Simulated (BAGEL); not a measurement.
# C2H7BO (BMe2(OH)) at HF/def2-SVP (density fitting with qzvpp-jkfit)

What is the vertical ionisation energy of C2H7BO (BMe2(OH)) at HF/def2-SVP (density fitting with qzvpp-jkfit)? 

The results are computed with BAGEL 1.2.2.

### Step 1. The system as given

C2H7BO has 11 atoms, charge 0, and is taken as a singlet. SMILES: `CB(C)O`. Geometry: relaxed at GFN2-xTB.

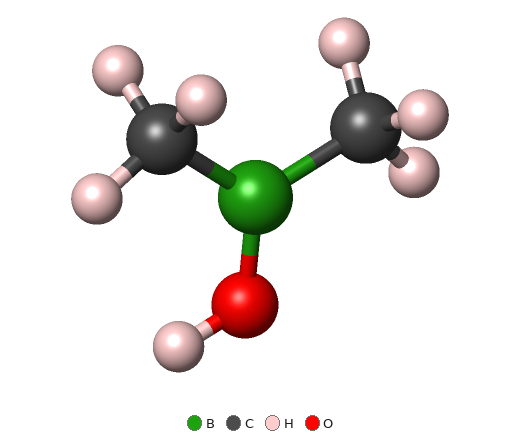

The structure, seen from a chosen angle (boron green, carbon dark grey, hydrogen pink, oxygen red).

### Step 2. The energy at HF/def2-SVP (density fitting with qzvpp-jkfit)

File input.json:

```json
{ "bagel" : [

{
  "title" : "molecule",
  "basis" : "svp",
  "df_basis" : "qzvpp-jkfit",
  "angstrom" : true,
  "geometry" : [
    { "atom" : "B", "xyz" : [      -0.125440,      -0.387460,       0.039630 ] },
    { "atom" : "C", "xyz" : [       1.456280,      -0.334730,      -0.104150 ] },
    { "atom" : "H", "xyz" : [       1.765010,       0.288850,      -0.939650 ] },
    { "atom" : "H", "xyz" : [       1.888220,      -1.321710,      -0.239900 ] },
    { "atom" : "H", "xyz" : [       1.904240,       0.099080,       0.787380 ] },
    { "atom" : "C", "xyz" : [      -0.984830,       0.957000,       0.013150 ] },
    { "atom" : "H", "xyz" : [      -2.034220,       0.803290,       0.260980 ] },
    { "atom" : "H", "xyz" : [      -0.949490,       1.411380,      -0.975170 ] },
    { "atom" : "H", "xyz" : [      -0.588610,       1.698030,       0.702780 ] },
    { "atom" : "O", "xyz" : [      -0.688980,      -1.594020,       0.180280 ] },
    { "atom" : "H", "xyz" : [      -1.642190,      -1.619720,       0.274670 ] }
  ]
},

{ "title" : "hf" },

{ "title" : "print", "file" : "orbitals.molden", "orbitals" : true }

]}
```

Run with:

```sh
BAGEL_NUM_THREADS=1 BAGEL input.json > input.out
```

Standard output:

```text
* using 1 threads per process

  ===============================================================
  ===============================================================

  *** Geometry ***

  { "atom" : "B", "xyz" : [     -0.237047,     -0.732193,      0.074890 ] },
  { "atom" : "C", "xyz" : [      2.751970,     -0.632548,     -0.196815 ] },
  { "atom" : "H", "xyz" : [      3.335386,      0.545847,     -1.775681 ] },
  { "atom" : "H", "xyz" : [      3.568219,     -2.497670,     -0.453345 ] },
  { "atom" : "H", "xyz" : [      3.598492,      0.187234,      1.487933 ] },
  { "atom" : "C", "xyz" : [     -1.861059,      1.808468,      0.024850 ] },
  { "atom" : "H", "xyz" : [     -3.844119,      1.517998,      0.493181 ] },
  { "atom" : "H", "xyz" : [     -1.794276,      2.667122,     -1.842804 ] },
  { "atom" : "H", "xyz" : [     -1.112312,      3.208812,      1.328062 ] },
  { "atom" : "O", "xyz" : [     -1.301984,     -3.012261,      0.340680 ] },
  { "atom" : "H", "xyz" : [     -3.103289,     -3.060827,      0.519051 ] },

  Number of auxiliary basis functions:      428

  Since a DF basis is specified, we compute 2- and 3-index integrals:
    o Being stored without compression. Storage requirement is 0.028 GB

  Number of basis functions:       91
  Number of electrons      :       32

    * METHOD: MOLECULE                             0.52

  *** RHF ***

  === Nuclear Repulsion ===
   113.4787862883

      * DIIS with orbital gradients will be used.

  === RHF iteration (svp) ===
      0       -179.05414696          0.01980826           0.14
      1       -179.24631159          0.01032018           0.12
      2       -179.29751900          0.00184336           0.11
      3       -179.29956005          0.00071496           0.08
      4       -179.29984306          0.00007352           0.09
      5       -179.29984893          0.00001353           0.11
      6       -179.29984916          0.00000321           0.10
      7       -179.29984917          0.00000106           0.11
      8       -179.29984918          0.00000036           0.12
      9       -179.29984918          0.00000009           0.11
     10       -179.29984918          0.00000004           0.10
     11       -179.29984918          0.00000001           0.12
    * SCF iteration converged.

    * Permanent dipole moment:
           (    0.560846,    -0.249805,    -0.036408) a.u.

    * METHOD: HF                                   1.71

    * METHOD: PRINT                                0.02

  ===============================================================
```

Wall time 2.7 s (1 thread of Intel Xeon at 2.50GHz (Skylake/Cascade Lake), shared host).

### Step 3. The doublet cation

File calc.json:

```json
{ "bagel" : [

{
  "title" : "molecule",
  "basis" : "svp",
  "df_basis" : "qzvpp-jkfit",
  "angstrom" : true,
  "geometry" : [
    { "atom" : "B", "xyz" : [   -0.125440,   -0.387460,    0.039630 ] },
    { "atom" : "C", "xyz" : [    1.456280,   -0.334730,   -0.104150 ] },
    { "atom" : "H", "xyz" : [    1.765010,    0.288850,   -0.939650 ] },
    { "atom" : "H", "xyz" : [    1.888220,   -1.321710,   -0.239900 ] },
    { "atom" : "H", "xyz" : [    1.904240,    0.099080,    0.787380 ] },
    { "atom" : "C", "xyz" : [   -0.984830,    0.957000,    0.013150 ] },
    { "atom" : "H", "xyz" : [   -2.034220,    0.803290,    0.260980 ] },
    { "atom" : "H", "xyz" : [   -0.949490,    1.411380,   -0.975170 ] },
    { "atom" : "H", "xyz" : [   -0.588610,    1.698030,    0.702780 ] },
    { "atom" : "O", "xyz" : [   -0.688980,   -1.594020,    0.180280 ] },
    { "atom" : "H", "xyz" : [   -1.642190,   -1.619720,    0.274670 ] }
  ]
},
{ "title" : "uhf", "charge" : 1, "nopen" : 1 },
{ "title" : "print", "file" : "orbitals.molden", "orbitals" : true }

]}
```

Run with:

```sh
BAGEL_NUM_THREADS=1 BAGEL calc.json > calc.out
```

Standard output:

```text
* using 1 threads per process

  ===============================================================
  ===============================================================

  *** Geometry ***

  { "atom" : "B", "xyz" : [     -0.237047,     -0.732193,      0.074890 ] },
  { "atom" : "C", "xyz" : [      2.751970,     -0.632548,     -0.196815 ] },
  { "atom" : "H", "xyz" : [      3.335386,      0.545847,     -1.775681 ] },
  { "atom" : "H", "xyz" : [      3.568219,     -2.497670,     -0.453345 ] },
  { "atom" : "H", "xyz" : [      3.598492,      0.187234,      1.487933 ] },
  { "atom" : "C", "xyz" : [     -1.861059,      1.808468,      0.024850 ] },
  { "atom" : "H", "xyz" : [     -3.844119,      1.517998,      0.493181 ] },
  { "atom" : "H", "xyz" : [     -1.794276,      2.667122,     -1.842804 ] },
  { "atom" : "H", "xyz" : [     -1.112312,      3.208812,      1.328062 ] },
  { "atom" : "O", "xyz" : [     -1.301984,     -3.012261,      0.340680 ] },
  { "atom" : "H", "xyz" : [     -3.103289,     -3.060827,      0.519051 ] },

  Number of auxiliary basis functions:      428

  Since a DF basis is specified, we compute 2- and 3-index integrals:
    o Being stored without compression. Storage requirement is 0.028 GB

  Number of basis functions:       91
  Number of electrons      :       32

    * METHOD: MOLECULE                             0.65

  *** Open-shell HF ***

  === Nuclear Repulsion ===
   113.4787862883

      * DIIS with orbital gradients will be used.

  === UHF iteration (svp) ===
      0       -178.73880505          0.03139316           0.20
      1       -178.86877479          0.02058271           0.20
      2       -178.89873873          0.01371006           0.21
      3       -178.92250675          0.00118531           0.22
      4       -178.92307327          0.00043879           0.20
      5       -178.92318725          0.00020441           0.22
      6       -178.92325205          0.00011163           0.21
      7       -178.92327418          0.00008067           0.34
      8       -178.92328934          0.00006641           0.25
      9       -178.92330069          0.00004768           0.29
     10       -178.92331010          0.00002624           0.25
     11       -178.92331216          0.00001028           0.29
     12       -178.92331235          0.00000515           0.27
     13       -178.92331241          0.00000314           0.23
     14       -178.92331243          0.00000177           0.33
     15       -178.92331243          0.00000123           0.25
     16       -178.92331243          0.00000075           0.24
     17       -178.92331244          0.00000055           0.27
     18       -178.92331244          0.00000038           0.30
     19       -178.92331244          0.00000016           0.34
     20       -178.92331244          0.00000008           0.34
     21       -178.92331244          0.00000004           0.38
     22       -178.92331244          0.00000003           0.35
     23       -178.92331244          0.00000002           0.23
     24       -178.92331244          0.00000001           0.28
    * SCF iteration converged.

    * S^2 (UHF) is 0.7729

    * Permanent dipole moment:
           (    0.162562,    -0.747334,     0.035547) a.u.

    * METHOD: UHF                                  7.17

    * METHOD: PRINT                                0.02

  ===============================================================
```

Run time: 8.7 s. Hardware: 1 thread of Intel Xeon at 2.50GHz (Skylake/Cascade Lake), shared host.

### Step 4. Outcome

Level: HF/def2-SVP (density fitting with qzvpp-jkfit).

| quantity | value |
| --- | --- |
| singlet C2H7BO: total energy | -179.29985 Eh |
| singlet C2H7BO: dipole moment | 1.56 D |
| singlet C2H7BO: HOMO energy | -11.72 eV |
| singlet C2H7BO: LUMO energy | 4.40 eV |
| singlet C2H7BO: HOMO–LUMO gap | 16.12 eV |
| doublet cation: total energy | -178.92331 Eh |
| doublet cation: ⟨S²⟩ | 0.773 |
| vertical ionisation energy (to the doublet cation) | 10.246 eV |

In words: Removing an electron at fixed nuclei costs 10.25 eV (236 kcal/mol). −ε(HOMO) before ionisation, 11.72 eV, is 1.47 eV above this ionisation energy.
